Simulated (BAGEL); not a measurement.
**C2H4FNO (SMILES NC1(F)CO1) at HF/6-31G(d) (density fitting with qzvpp-jkfit, spherical functions)**

What is the vertical ionisation energy of C2H4FNO at HF/6-31G* (density fitting with qzvpp-jkfit, spherical functions)? 

The results are computed with BAGEL 1.2.2.

## (1) Starting point

The species is C2H4FNO (9 atoms), meant as a singlet with charge 0. SMILES: `NC1(F)CO1`. The shape is that of a PBE0-D4/def2-TZVP optimisation. This is one conformer, not always the lowest.

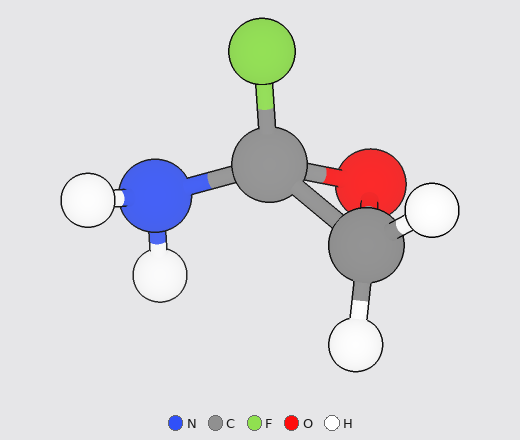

Viewed from a chosen angle; nitrogen blue, carbon grey, fluorine green, oxygen red, hydrogen white.

## (2) The energy at HF/6-31G(d) (density fitting with qzvpp-jkfit, spherical functions)

The input, input.json:

```json
{ "bagel": [

{
  "title": "molecule",
  "basis": "6-31gs.json",
  "df_basis": "qzvpp-jkfit",
  "angstrom": "true",
  "geometry": [
    { "atom": "N", "xyz": [   -0.275500,    1.234500,    0.644100 ] },
    { "atom": "C", "xyz": [    0.424000,    0.227000,   -0.036500 ] },
    { "atom": "F", "xyz": [    1.739500,    0.303100,    0.279000 ] },
    { "atom": "C", "xyz": [   -0.054500,   -1.069100,   -0.506300 ] },
    { "atom": "O", "xyz": [    0.144700,    0.081800,   -1.367600 ] },
    { "atom": "H", "xyz": [   -0.209800,    1.133000,    1.647300 ] },
    { "atom": "H", "xyz": [   -1.240500,    1.274000,    0.351000 ] },
    { "atom": "H", "xyz": [   -1.093500,   -1.353900,   -0.363500 ] },
    { "atom": "H", "xyz": [    0.653900,   -1.876800,   -0.664800 ] }
  ]
},
{
  "title": "hf"
},
{
  "title": "print",
  "file": "orbitals.molden",
  "orbitals": "true"
}

]}
```

The basis set 6-31G* is read from a file made from the Basis Set Exchange's data (not shown).

On the command line:

```console
$ BAGEL_NUM_THREADS=1 BAGEL input.json > input.out
```

Log:

```text
* using 1 threads per process

  ===============================================================
  ===============================================================

  *** Geometry ***

  { "atom" : "N", "xyz" : [     -0.520620,      2.332867,      1.217173 ] },
  { "atom" : "C", "xyz" : [      0.801244,      0.428968,     -0.068975 ] },
  { "atom" : "F", "xyz" : [      3.287179,      0.572776,      0.527234 ] },
  { "atom" : "C", "xyz" : [     -0.102990,     -2.020306,     -0.956768 ] },
  { "atom" : "O", "xyz" : [      0.273443,      0.154580,     -2.584389 ] },
  { "atom" : "H", "xyz" : [     -0.396465,      2.141060,      3.112946 ] },
  { "atom" : "H", "xyz" : [     -2.344205,      2.407511,      0.663294 ] },
  { "atom" : "H", "xyz" : [     -2.066416,     -2.558500,     -0.686915 ] },
  { "atom" : "H", "xyz" : [      1.235692,     -3.546638,     -1.256290 ] },

  Number of auxiliary basis functions:      453

  Since a DF basis is specified, we compute 2- and 3-index integrals:
    o Being stored without compression. Storage requirement is 0.022 GB

  Number of basis functions:       78
  Number of electrons      :       40

    * METHOD: MOLECULE                             0.21

  *** RHF ***

  === Nuclear Repulsion ===
   189.1234960813

      * DIIS with orbital gradients will be used.

  === RHF iteration (6-31gs.json) ===
      0       -306.50749000          0.02331769           0.05
      1       -306.68212406          0.01429914           0.04
      2       -306.75611591          0.00195063           0.04
      3       -306.75800078          0.00077181           0.04
      4       -306.75827605          0.00014028           0.04
      5       -306.75829179          0.00005509           0.04
      6       -306.75829412          0.00002288           0.04
      7       -306.75829463          0.00000547           0.05
      8       -306.75829465          0.00000251           0.04
      9       -306.75829466          0.00000078           0.04
     10       -306.75829466          0.00000038           0.04
     11       -306.75829466          0.00000012           0.05
     12       -306.75829466          0.00000005           0.04
     13       -306.75829466          0.00000002           0.04
     14       -306.75829466          0.00000001           0.04
    * SCF iteration converged.

    * Permanent dipole moment:
           (    1.004558,     0.776250,    -0.889157) a.u.

    * METHOD: HF                                   0.81

    * METHOD: PRINT                                0.02

  ===============================================================
```

Run time: 1.2 s. Hardware: 1 thread of Arm Neoverse V1, shared host; peak memory 0.1 GiB.

## (3) The doublet cation

The input, calc.json:

```json
{ "bagel" : [

{
  "title" : "molecule",
  "basis" : "6-31gs.json",
  "df_basis" : "qzvpp-jkfit",
  "angstrom" : true,
  "geometry" : [
    { "atom" : "N", "xyz" : [      -0.275500,       1.234500,       0.644100 ] },
    { "atom" : "C", "xyz" : [       0.424000,       0.227000,      -0.036500 ] },
    { "atom" : "F", "xyz" : [       1.739500,       0.303100,       0.279000 ] },
    { "atom" : "C", "xyz" : [      -0.054500,      -1.069100,      -0.506300 ] },
    { "atom" : "O", "xyz" : [       0.144700,       0.081800,      -1.367600 ] },
    { "atom" : "H", "xyz" : [      -0.209800,       1.133000,       1.647300 ] },
    { "atom" : "H", "xyz" : [      -1.240500,       1.274000,       0.351000 ] },
    { "atom" : "H", "xyz" : [      -1.093500,      -1.353900,      -0.363500 ] },
    { "atom" : "H", "xyz" : [       0.653900,      -1.876800,      -0.664800 ] }
  ]
},

{ "title" : "uhf", "charge" : 1, "nopen" : 1 },

{ "title" : "print", "file" : "orbitals.molden", "orbitals" : true }

]}
```

The basis set 6-31G* is read from a file made from the Basis Set Exchange's data (not shown).

On the command line:

```console
$ BAGEL_NUM_THREADS=1 BAGEL calc.json > calc.out
```

Log:

```text
* using 1 threads per process

  ===============================================================
  ===============================================================

  *** Geometry ***

  { "atom" : "N", "xyz" : [     -0.520620,      2.332867,      1.217173 ] },
  { "atom" : "C", "xyz" : [      0.801244,      0.428968,     -0.068975 ] },
  { "atom" : "F", "xyz" : [      3.287179,      0.572776,      0.527234 ] },
  { "atom" : "C", "xyz" : [     -0.102990,     -2.020306,     -0.956768 ] },
  { "atom" : "O", "xyz" : [      0.273443,      0.154580,     -2.584389 ] },
  { "atom" : "H", "xyz" : [     -0.396465,      2.141060,      3.112946 ] },
  { "atom" : "H", "xyz" : [     -2.344205,      2.407511,      0.663294 ] },
  { "atom" : "H", "xyz" : [     -2.066416,     -2.558500,     -0.686915 ] },
  { "atom" : "H", "xyz" : [      1.235692,     -3.546638,     -1.256290 ] },

  Number of auxiliary basis functions:      453

  Since a DF basis is specified, we compute 2- and 3-index integrals:
    o Being stored without compression. Storage requirement is 0.022 GB

  Number of basis functions:       78
  Number of electrons      :       40

    * METHOD: MOLECULE                             0.21

  *** Open-shell HF ***

  === Nuclear Repulsion ===
   189.1234960813

      * DIIS with orbital gradients will be used.

  === UHF iteration (6-31gs.json) ===
      0       -306.13490593          0.04887087           0.09
      1       -306.29226689          0.03582846           0.09
      2       -306.35034680          0.02447195           0.09
      3       -306.40357819          0.00210839           0.09
      4       -306.40759329          0.00190359           0.09
      5       -306.40940232          0.00163013           0.09
      6       -306.41518422          0.00116800           0.09
      7       -306.41860994          0.00060301           0.09
      8       -306.41808289          0.00116551           0.09
      9       -306.41896847          0.00022731           0.09
     10       -306.41905336          0.00010023           0.09
     11       -306.41907960          0.00007435           0.09
     12       -306.41909107          0.00002826           0.09
     13       -306.41909315          0.00001402           0.09
     14       -306.41909387          0.00000580           0.09
     15       -306.41909402          0.00000233           0.09
     16       -306.41909405          0.00000139           0.09
     17       -306.41909408          0.00000080           0.09
     18       -306.41909409          0.00000039           0.09
     19       -306.41909410          0.00000022           0.09
     20       -306.41909410          0.00000014           0.09
     21       -306.41909410          0.00000008           0.09
     22       -306.41909410          0.00000006           0.09
     23       -306.41909410          0.00000005           0.10
     24       -306.41909410          0.00000004           0.10
     25       -306.41909410          0.00000002           0.09
     26       -306.41909410          0.00000001           0.09
     27       -306.41909410          0.00000001           0.09
    * SCF iteration converged.

    * S^2 (UHF) is 0.7706

    * Permanent dipole moment:
           (    1.964641,    -0.264137,    -1.724108) a.u.

    * METHOD: UHF                                  2.70

    * METHOD: PRINT                                0.02

  ===============================================================
```

Wall time 3.3 s (1 thread of Arm Neoverse V1, shared host); peak memory 0.1 GiB.

## (4) What came out

At HF/6-31G* (density fitting with qzvpp-jkfit, spherical functions):

| quantity | value |
| --- | --- |
| singlet C2H4FNO: total energy | -306.75829 Eh |
| singlet C2H4FNO: dipole moment | 3.94 D |
| singlet C2H4FNO: HOMO energy | -11.06 eV |
| singlet C2H4FNO: LUMO energy | 6.03 eV |
| singlet C2H4FNO: HOMO–LUMO gap | 17.09 eV |
| doublet cation: total energy | -306.41909 Eh |
| doublet cation: ⟨S²⟩ | 0.771 |
| vertical ionisation energy (to the doublet cation) | 9.230 eV |

Removing an electron at fixed nuclei costs 9.23 eV (213 kcal/mol). The negative HOMO energy of the first species, 11.06 eV, lies 1.83 eV above that difference.
